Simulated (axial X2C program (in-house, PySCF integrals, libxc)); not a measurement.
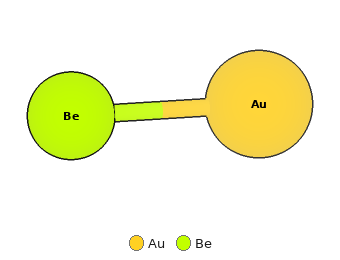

Fig. 1: The molecule at the reference distance of 2.058 Å.

# Relativistic diatomic calculation for AuBe

AuBe, single determinant with Ω = 1/2. Computed at this level: PBE0, two-component X2C with atomic mean-field Coulomb and Gaunt terms, Au dyall-cv3z, Be dyall-cv3z (cores contracted) (axial X2C program (in-house, PySCF integrals, libxc)).

### The input
```
{"zs": [79, 4], "q": 0, "bas": ["dyall-cv3z", "dyall-cv3z"], "levels": ["PBE0", "HF", "PW91"], "cc": true, "r0": 2.26, "thr": -2.0, "nmax": 90, "npts": 10, "nst": 2, "ntry": 6}
```

The line is the task of a batch: nuclear charges, charge, bases, the levels to run, a first guess of the distance and further settings. This report covers PBE0 with spin-orbit coupling. The log is that of the reference distance 2.058 Å, started from orbitals converged before.

Hardware: 1 thread of INTEL XEON PLATINUM @ 2.10GHz (Emerald Rapids), 24 GiB of memory available, shared host.

Launched within a batch (the task file carries these settings):
```bash
python <driver script> task.json out
```

### Log
```
two-component X2C + atomic mean field  PBE0
basis functions 232  fitting functions 1101  grid points 5076
iter        total energy     max residual
   1     -19031.750337156     4.58e-05
   2     -19031.750337157     2.65e-06
converged
one-electron -26228.51788084  Coulomb 7505.59526315  exact exchange -91.66248335  xc functional -280.74263994  nuclear repulsion 81.25364366  atomic mean-field constant -17.67623983
```

### The points of the curve

| R (Å) | E (hartree) | dipole (D; origin at the first atom, positive when the second is positive) | highest filled (eV) | lowest empty (eV) |
| --- | --- | --- | --- | --- |
| 1.935 | −19031.746937 | −0.33 | −5.44 | −2.42 |
| 1.996 | −19031.749634 | −0.20 | −5.50 | −2.47 |
| 2.058 | −19031.750337 | −0.07 | −5.56 | −2.53 |
| 2.130 | −19031.749245 | 0.09 | −5.62 | −2.60 |
| 2.202 | −19031.746622 | 0.26 | −5.68 | −2.68 |

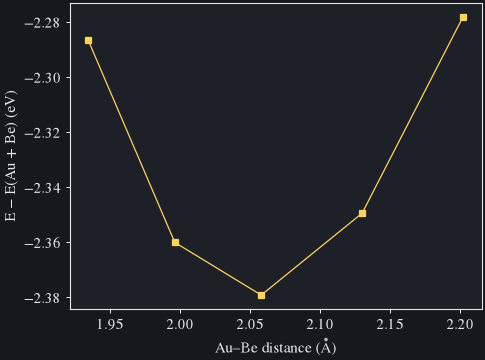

Fig. 2: Energy at 5 bond lengths, for one set of occupations held fixed; the line joins the points. A polynomial of degree 3 through 5 points gives rₑ = 2.053 Å, ωₑ = 593.0 cm⁻¹ and Bₑ = 0.4642 cm⁻¹. The minimum lies 2.38 eV below Au + Be, each computed as one determinant at the same level.

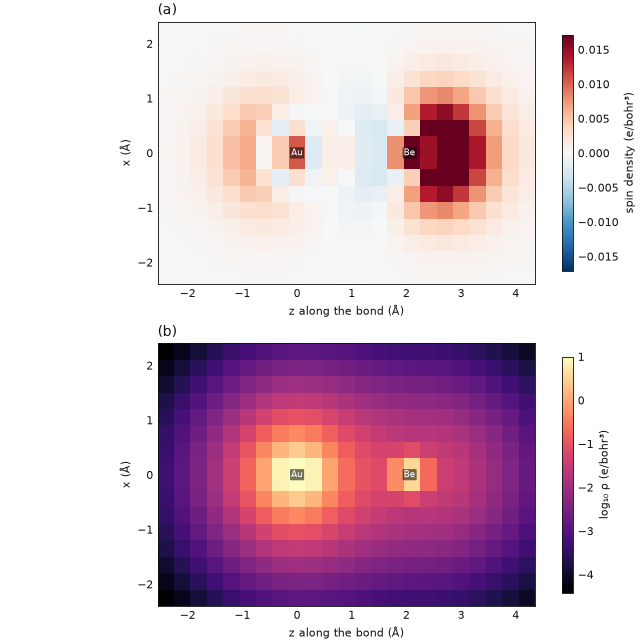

Fig. 3: (a) spin density; (b) electron density on a logarithmic scale, in a plane that holds the axis, at 2.06 Å, on points 0.3 Å apart (one half computed, the other mirrored); the structure near the nuclei is finer than these points.

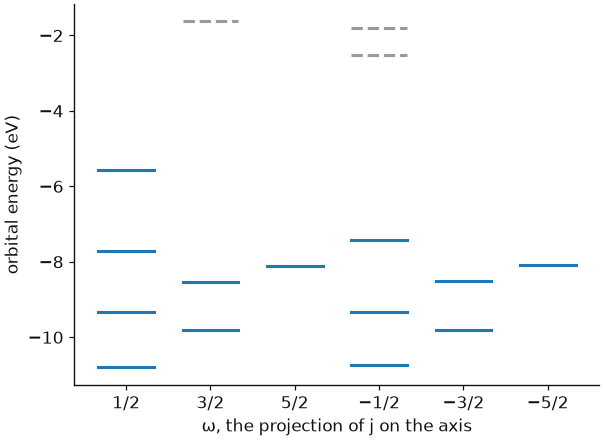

Fig. 4: Orbital energies near the frontier at 2.06 Å, filled (solid) and empty (dashed). The highest filled spinor (1/2; 49 % Be p, 20 % Be s) lies at −5.56 eV, the lowest empty one (−1/2; 39 % Au p, 24 % Be s) at −2.53 eV.

### Summary

- outcome: converged
- bond length rₑ: 2.053 Å
- ωₑ: 593.0 cm⁻¹
- energy at the minimum: −19031.75034 hartree
- depth below the fragments: 2.38 eV
- wall time: 23 s
- peak memory: 0.87 GiB

### Notes

Caveats: 5 of the 10 points asked for were kept.
